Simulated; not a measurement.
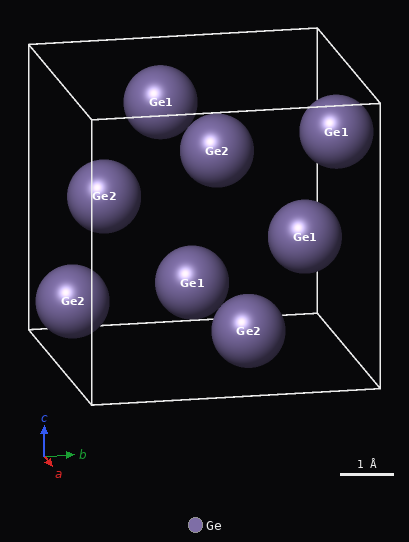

The starting structure (spheres-only view of the cell 4 times as large as that of the calculation, set on its symmetry axes, seen slightly off an axis; atoms are numbered from 1 in the order of the input).

# Run report: Ge, geometry relaxation

Ge (Fd-3m, 2 atoms in the cell), computed with DFT, LDA, PAW with the program's default frozen-core files, scalar-relativistic, no spin polarisation.

The structure was built on a prototype by a generator; it need not be a known phase. It belongs to a series of runs on one base structure; here: bulk cell relaxed. Figures and captions count atoms from 1; the log counts them from 0 in places.

### Input file
```yaml
crystal:
  lattice:
    - [0.0, 2.8285347457, 2.8285347457]
    - [2.8285347457, 0.0, 2.8285347457]
    - [2.8285347457, 2.8285347457, 0.0]
  atoms:
    - { symbol: Ge, position: [-0.125, -0.125, -0.125] }
    - { symbol: Ge, position: [0.125, 0.125, 0.125] }
kpoints:
  mp_grid: { grid: [10, 10, 10] }
scf:
  occupations: { method: fermi_dirac, width: 0.02 }
hamiltonian:
  xc: lda
  pseudopotentials: { kind: paw }
output:
  forces: true
  stress: true
relax:
  f_tol: 0.005
  max_steps: 40
  cell: {}
```

Launch command:
```bash
dft run input.yaml --threads 2 --pin off --max-ram 4096MiB --backend cpu --events-out ev --progress --plain --runs-dir out
```

### Output
```
Engine: dft, x86_64-unknown-linux-gnu
Pseudopotentials: kind: paw
Pseudopotential: Ge, paw, valence charge 14, recommended cutoff 420 eV (normal), Ge.paw
Functional definition: SPW92
  exchange = slater_x
  correlation = pw_c
Crystal: 2 atoms, lattice volume = 45.260 Å³
Basis set: ecut = 420 eV, 893 PW (Γ)
Bands: 18, of which v1, the nominal top of the filled ones, is band 14 counted from 1 (13 counted from 0)
Symmetry: 48 space group operations
Space group: Fd-3m (ITA 227), of the structure as read, at distance tolerance 3.6e-5 Å
k-points: 47 of 1000
Non-local potential: Ge, projectors of the file, l = 0: 2, l = 1: 2, l = 2: 3, l = 3: 1
PAW form: soft (Blöchl's): semilocal exchange-correlation on the pseudo side does not see the compensation charge
PAW frozen core: Ge, regenerated for the run's functional, and the local potential with it (the file was generated under x = pbe(κ = 0.804, μ = 0.2195149727645171), c = pbe(β = 0.06672455060314922))
PAW one-centre angular grid: Ge, 590 points (default); XC on 64 Gauss nodes
Initial density: superposition of atomic densities (neutral atoms: chi_scale 0, normalization atom), corrected by the library's trained network
Initial wavefunctions: pseudopotential atomic-orbital guess
Functional: x = slater, c = lda
SCF iter   1: F=—  HF=-8431.435152 eV  |F-HF|=—  |Δ(HF+E_count)|=         —  Δρ=4.99e-3  dr2=4.59e-3  ethr=1.77e-3  ⟨swp⟩=6.0  Hψ=3908  notcnv=0
preconditioner: auto → Kerker (q_TF=auto, 2.518 Å⁻¹)  [metal: Δε(μ)=0.044 eV  Ē_g=23.463 eV  σ=0.020 eV  W_gap=0.41  n_scr=14 (ndim 8)  ℏωp=29.2 eV  f_vac=0.075  D(μ)=0.11/eV (n_scr^D=0)]
SCF iter   2: F=—  HF=-8431.433484 eV  |F-HF|=—  |Δ(HF+E_count)|=   1.67e-3  Δρ=3.00e-3  dr2=1.71e-3  ethr=1.64e-5  ⟨swp⟩=1.9  Hψ=1382  notcnv=0
SCF iter   3: F=—  HF=-8431.433403 eV  |F-HF|=—  |Δ(HF+E_count)|=   8.05e-5  Δρ=6.12e-4  dr2=1.21e-4  ethr=6.12e-6  ⟨swp⟩=2.0  Hψ=1316  notcnv=0
SCF iter   4: F=—  HF=-8431.433389 eV  |F-HF|=—  |Δ(HF+E_count)|=   1.42e-5  Δρ=2.93e-4  dr2=3.26e-5  ethr=4.33e-7  ⟨swp⟩=2.0  Hψ=1505  notcnv=0
SCF iter   5: F=—  HF=-8431.433353 eV  |F-HF|=—  |Δ(HF+E_count)|=   3.62e-5  Δρ=1.89e-4  dr2=1.27e-5  ethr=1.17e-7  ⟨swp⟩=2.0  Hψ=1505  notcnv=0
SCF iter   6: F=—  HF=-8431.433352 eV  |F-HF|=—  |Δ(HF+E_count)|=   1.17e-6  Δρ=5.30e-5  dr2=1.22e-6  ethr=4.52e-8  ⟨swp⟩=2.0  Hψ=1441  notcnv=0
SCF iter   7: F=—  HF=-8431.433351 eV  |F-HF|=—  |Δ(HF+E_count)|=   3.44e-7  Δρ=2.52e-5  dr2=1.74e-7  ethr=4.36e-9  ⟨swp⟩=3.0  Hψ=1510  notcnv=0
SCF iter   8: F=-8431.433351 eV  HF=-8431.433351 eV  |F-HF|=3.86e-8  |Δ(HF+E_count)|=   1.41e-7  Δρ=8.74e-6  dr2=1.66e-8  ethr=3.57e-10  ⟨swp⟩=4.0  Hψ=2991  notcnv=0
SCF 1 converged in 8 iterations: F = -8431.433351 eV  dr2 = 1.66e-8
  greatest PAW one-centre occupation: 0.998 electrons in one spin orbital (limit 2), on the Ge atom at site 1 (counted from 0), in its partial waves of l = 2
relax step   1: F+E_penalty+E_count = -8431.43335117 eV  Δ(F+E_penalty+E_count) = +0.000e0 eV  max|allowed force component| = 1.388e-17 eV/Å  Δτ_max = 0.0000 Å  P = -1.283 GPa  Ω = 45.260 Å³  (8 SCF iters, dr2 threshold 1.00e-7 eV, accepted)
Crystal: 2 atoms, lattice volume = 44.578 Å³
Initial density: handed on by an earlier stage of this run
Initial wavefunctions: those handed on with the density
iter 1 solved again at ethr=1.11e-6 eV; its pass at ethr=3.10e-3 eV (dr2=3.10e-4 eV) is discarded
SCF iter   1: F=—  HF=-8431.436834 eV  |F-HF|=—  |Δ(HF+E_count)|=         —  Δρ=7.40e-4  dr2=3.11e-4  ethr=1.11e-6  ⟨swp⟩=2.0  Hψ=4786  notcnv=0
preconditioner: auto → none  [insulator: Δε(μ)=0.096 eV  Ē_g=23.541 eV  σ=0.020 eV  W_gap=0.64  n_scr=14 (ndim 8)  ℏωp=29.4 eV  f_vac=0.052  D(μ)=0.08/eV (n_scr^D=0)  ε∞_Penn≈2.6]
SCF iter   2: F=—  HF=-8431.436762 eV  |F-HF|=—  |Δ(HF+E_count)|=   7.17e-5  Δρ=3.20e-4  dr2=4.73e-5  ethr=1.11e-6  ⟨swp⟩=1.3  Hψ=864  notcnv=0
SCF iter   3: F=—  HF=-8431.436757 eV  |F-HF|=—  |Δ(HF+E_count)|=   4.69e-6  Δρ=6.61e-5  dr2=5.64e-7  ethr=1.69e-7  ⟨swp⟩=2.0  Hψ=1035  notcnv=0
SCF iter   4: F=-8431.436757 eV  HF=-8431.436757 eV  |F-HF|=4.92e-8  |Δ(HF+E_count)|=   1.84e-7  Δρ=1.78e-5  dr2=8.07e-8  ethr=7.14e-10  ⟨swp⟩=4.0  Hψ=3006  notcnv=0
SCF 2 converged in 4 iterations: F = -8431.436757 eV  dr2 = 8.07e-8
relax step   2: F+E_penalty+E_count = -8431.43675713 eV  Δ(F+E_penalty+E_count) = -3.406e-3 eV  max|allowed force component| = 6.014e-17 eV/Å  Δτ_max = 0.0000 Å  P = -0.249 GPa  Ω = 44.578 Å³  energy of the carried Pulay correction = +1.107e-4 eV  (4 SCF iters, dr2 threshold 2.00e-7 eV, accepted)
Crystal: 2 atoms, lattice volume = 44.416 Å³
iter 1 solved again at ethr=7.78e-8 eV; its pass at ethr=3.10e-3 eV (dr2=2.18e-5 eV) is discarded
SCF iter   1: F=—  HF=-8431.436912 eV  |F-HF|=—  |Δ(HF+E_count)|=         —  Δρ=1.87e-4  dr2=1.80e-5  ethr=7.78e-8  ⟨swp⟩=2.0  Hψ=4650  notcnv=0
preconditioner: auto → none  [insulator: Δε(μ)=0.104 eV  Ē_g=23.554 eV  σ=0.020 eV  W_gap=0.69  n_scr=14 (ndim 8)  ℏωp=29.5 eV  f_vac=0.054  D(μ)=0.08/eV (n_scr^D=0)  ε∞_Penn≈2.6]
SCF iter   2: F=—  HF=-8431.436908 eV  |F-HF|=—  |Δ(HF+E_count)|=   3.36e-6  Δρ=8.45e-5  dr2=2.96e-6  ethr=6.43e-8  ⟨swp⟩=1.0  Hψ=847  notcnv=0
SCF iter   3: F=-8431.436908 eV  HF=-8431.436908 eV  |F-HF|=1.05e-8  |Δ(HF+E_count)|=   1.62e-7  Δρ=1.45e-5  dr2=2.85e-8  ethr=5.55e-10  ⟨swp⟩=3.0  Hψ=3381  notcnv=0
SCF 3 converged in 3 iterations: F = -8431.436908 eV  dr2 = 2.85e-8
relax step   3: F+E_penalty+E_count = -8431.43690818 eV  Δ(F+E_penalty+E_count) = -1.510e-4 eV  max|allowed force component| = 9.252e-18 eV/Å  Δτ_max = 0.0000 Å  P = +0.003 GPa  Ω = 44.416 Å³  energy of the carried Pulay correction = +1.372e-4 eV  (3 SCF iters, dr2 threshold 1.56e-7 eV, accepted)
Initial wavefunctions: pseudopotential atomic-orbital guess (no wavefunctions were taken with the density)
iter 1 solved again at ethr=2.94e-7 eV; its pass at ethr=3.10e-3 eV (dr2=8.25e-5 eV) is discarded
SCF iter   1: F=—  HF=-8431.436771 eV  |F-HF|=—  |Δ(HF+E_count)|=         —  Δρ=1.59e-5  dr2=2.92e-8  ethr=2.94e-7  ⟨swp⟩=3.0  Hψ=5966  notcnv=0
eigensolver tolerance schedule: the retry pair's looser diagonalisation over-reported the residual by 2818.54 of it (diagonalisation noise at 0.37 of the residual, at the tolerance the schedule requests for it); recorded, not acted on — ethr = c·dr2/N_el stays at c = 1.0e-1
SCF iter   2: F=—  HF=-8431.436771 eV  |F-HF|=—  |Δ(HF+E_count)|=   4.80e-8  Δρ=8.57e-6  dr2=1.85e-8  ethr=1.04e-10  ⟨swp⟩=2.0  Hψ=1506  notcnv=0
SCF iter   3: F=—  HF=-8431.436771 eV  |F-HF|=—  |Δ(HF+E_count)|=   3.02e-9  Δρ=2.68e-6  dr2=1.19e-9  ethr=6.60e-11  ⟨swp⟩=2.4  Hψ=1235  notcnv=0
SCF iter   4: F=—  HF=-8431.436771 eV  |F-HF|=—  |Δ(HF+E_count)|=  1.75e-10  Δρ=4.35e-7  dr2=4.42e-11  ethr=4.25e-12  ⟨swp⟩=2.0  Hψ=1316  notcnv=0
SCF iter   5: F=-8431.436771 eV  HF=-8431.436771 eV  |F-HF|=5.46e-12  |Δ(HF+E_count)|=  3.64e-12  Δρ=4.85e-8  dr2=5.93e-13  ethr=1.00e-12  ⟨swp⟩=5.0  Hψ=3291  notcnv=0
SCF 4 converged in 5 iterations: F = -8431.436771 eV  dr2 = 5.93e-13
relax step   4: F+E_penalty+E_count = -8431.43677063 eV  Δ(F+E_penalty+E_count) = +1.375e-4 eV  max|allowed force component| = 4.163e-17 eV/Å  Δτ_max = 0.0000 Å  P = +0.004 GPa  Ω = 44.416 Å³  stress off target by 3.94e-3 GPa  SCF on the basis re-selected at this cell (its energy is not comparable with the rows above)  (5 SCF iters)
```

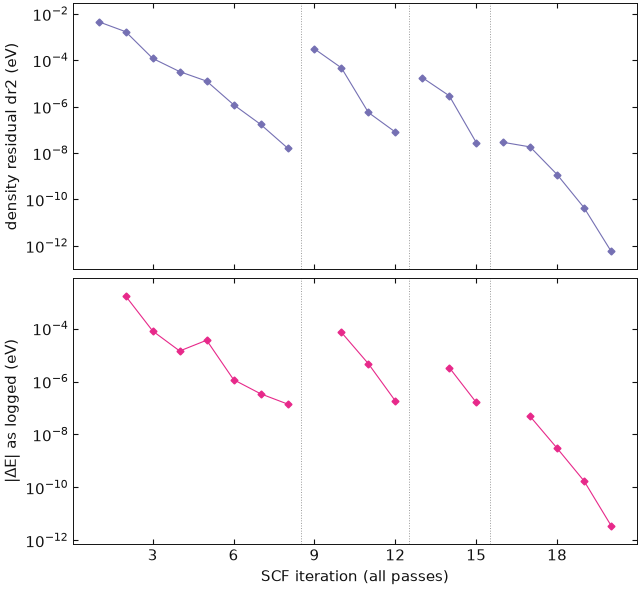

Convergence of the self-consistent field: density residual dr2 and size of the energy change against the SCF iteration. The dotted lines part the SCF passes of the relaxation: geometry steps, rejected trials and re-solves on a re-selected basis. The passes take 8, 4, 3 and 5 iterations.

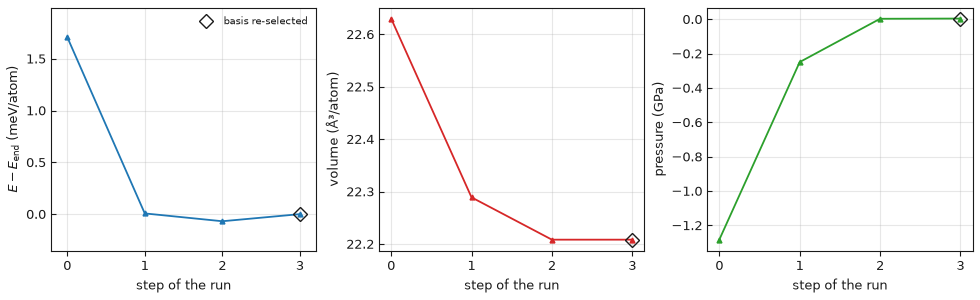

Progress of the relaxation, step by step (the first geometry is step 0 here and step 1 in the log).

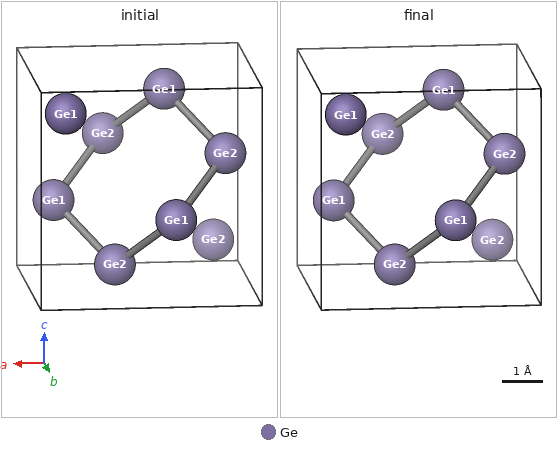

Before (left) and after (right) the relaxation, at one scale (ball-and-stick view of the cell 4 times as large as that of the calculation, set on its symmetry axes, seen at an oblique angle). No atom moves by more than 0.005 Å relative to the cell. The drawn cell changes as follows: a = b = c 5.657 → 5.622 Å (−0.6 %); the volume changes by −1.9 %. Among the contacts that change: Ge1–Ge2 2.450 → 2.434 Å. The space group stays Fd-3m (No. 227). Over 2 geometry steps the energy falls by 1.8 meV per atom. All forces vanish by symmetry, so only the cell relaxes. Pressure: −1.28 GPa at the start and 0.00 GPa at the end. A last SCF at the same geometry on a re-selected plane-wave basis shifts the energy by +0.1 meV per atom. (Atoms are counted from 1 in the order of the input.)

```
basis re-selected at this cell: Δ(F+E_penalty+E_count) = +1.375e-4 eV, ΔP = +0.001 GPa vs the last step (what re-selecting the basis moved, of the pressure what is left beyond the Pulay correction that the steps carried, after the strain that the cell walked since its last selection, with what the two solves' SCF thresholds leave and, on support functions, any second-order correction that the steps lacked; it is no measure of the basis error at this ecutwfc). This SCF's stress stands 3.94e-3 GPa from its target on what of the cell is left free (relax.cell.stress_tol is 5.00e-2 GPa) and its largest allowed force component is 4.16e-17 eV/Å (relax.f_tol is 5.00e-3 eV/Å): within both
SCF converged after 5 iterations
Free energy (F): -8431.436771 eV
Harris-Foulkes:  -8431.436771 eV  (|F-HF|=5.46e-12)
Internal energy: -8431.436668 eV  (E = F + TS)
E sigma→0 (E₀):  -8431.436719 eV
Entropy (-TS):   -0.000103 eV (-0.051 meV/atom)
Fermi energy:    8.534473 eV
--- Per-component energies (eV) ---
  E_band       = -303.641394
  E_kinetic    = 224.589553
  E_local      = -4923.984447  (includes V_loc(G=0)·N_el)
  E_nonlocal   = 843.465361
  E_hartree    = 2158.730733
  E_xc         = -150.869229
  E_vxc        = -130.854396  (∫ρ·V_xc dr)
  E_paw        = -3882.786622  (= ΣΔE_a)
  E_vpaw       = -634.319470  (= ΣTr[D̂ρ^β])
  E_aug_tail   = 0.000603  (compensation charges beyond the density's cutoff)
  E_ewald      = -2704.399273
  E_core_change = 3.816652  (= ΣΔE_core)
  E_smearing   = -0.000103  (= −TS)
  E_closure    = -0.000000  (closes the sum)
  Σ components = -8431.436771   (vs F -8431.436771, Δ=0.00e0)
--- Forces (eV/Å), atoms counted from 1 ---
  atom   1  Ge     0.00000000     0.00000000    -0.00000000
  atom   2  Ge    -0.00000000    -0.00000000    -0.00000000
  max |Σ_I F_I| component: 3.24e-17 eV/Å
--- Stress (GPa, compression-positive) ---
        0.003941      -0.000000      -0.000000
       -0.000000       0.003941      -0.000000
       -0.000000      -0.000000       0.003941
  P = ⅓ Tr σ = 0.0039 GPa (0.039 kbar)
--- Relaxed structure (3 steps of the walk, 3 accepted, 1 SCFs on fresh bases) ---
  F+E_penalty+E_count = -8431.43677063 eV   max|allowed force component| = 4.163e-17 eV/Å   (the final SCF, on the basis selected at the relaxed cell)
  cell:  # Å, volume = 44.4164 Å³
    - [-1.1209818472370297e-33, 2.8108505727468147, 2.8108505727468147]
    - [2.8108505727468147, -9.935975464146399e-34, 2.8108505727468147]
    - [2.8108505727468147, 2.8108505727468147, -8.78951675674489e-34]
  atoms:
    - { symbol: Ge, position: [-0.125, -0.125, -0.125] }
    - { symbol: Ge, position: [0.125, 0.125, 0.125] }
```

### Trajectory as extended XYZ (Å, eV, eV/Å), 4 frames, from step=1 to step=4
```
2
Lattice="0.0000 2.8285 2.8285 2.8285 0.0000 2.8285 2.8285 2.8285 0.0000" Properties=species:S:1:pos:R:3:forces:R:3 step=1 energy=-8431.43335 pressure_GPa=-1.28
Ge   -0.7071   -0.7071   -0.7071    0.0000   0.0000   0.0000
Ge    0.7071    0.7071    0.7071    0.0000   0.0000   0.0000
2
Lattice="0.0000 2.8143 2.8143 2.8143 0.0000 2.8143 2.8143 2.8143 0.0000" Properties=species:S:1:pos:R:3:forces:R:3 step=2 energy=-8431.43676 pressure_GPa=-0.25
Ge   -0.7036   -0.7036   -0.7036    0.0000   0.0000   0.0000
Ge    0.7036    0.7036    0.7036    0.0000   0.0000   0.0000
2
Lattice="0.0000 2.8109 2.8109 2.8109 0.0000 2.8109 2.8109 2.8109 0.0000" Properties=species:S:1:pos:R:3:forces:R:3 step=3 energy=-8431.43691 pressure_GPa=0.00
Ge   -0.7027   -0.7027   -0.7027    0.0000   0.0000   0.0000
Ge    0.7027    0.7027    0.7027    0.0000   0.0000   0.0000
2
Lattice="0.0000 2.8109 2.8109 2.8109 0.0000 2.8109 2.8109 2.8109 0.0000" Properties=species:S:1:pos:R:3:forces:R:3 step=4 energy=-8431.43677 pressure_GPa=0.00
Ge   -0.7027   -0.7027   -0.7027    0.0000   0.0000   0.0000
Ge    0.7027    0.7027    0.7027    0.0000   0.0000   0.0000
```

### Key numbers

| quantity | value |
| --- | --- |
| outcome | converged |
| space group (tolerance 0.01 Å) | Fd-3m (227) |
| electrons treated | 28 |
| free energy | −8431.4368 eV |
| Fermi energy | 8.534 eV |
| pressure | 0.00 GPa |
| final volume | 44.42 Å³ |
| largest force (length of the vector) at the end | under 0.001 eV/Å |
| final cell | a = 3.975 Å, b = 3.975 Å, c = 3.975 Å, α = 60.00°, β = 60.00°, γ = 60.00° |
| hardware | 2 threads of Intel Xeon (Sapphire Rapids), 64 GiB of memory available, shared host |
| wall time | 2.4 s (CPU time 4.2 s) |
| peak memory | 0.38 GiB |
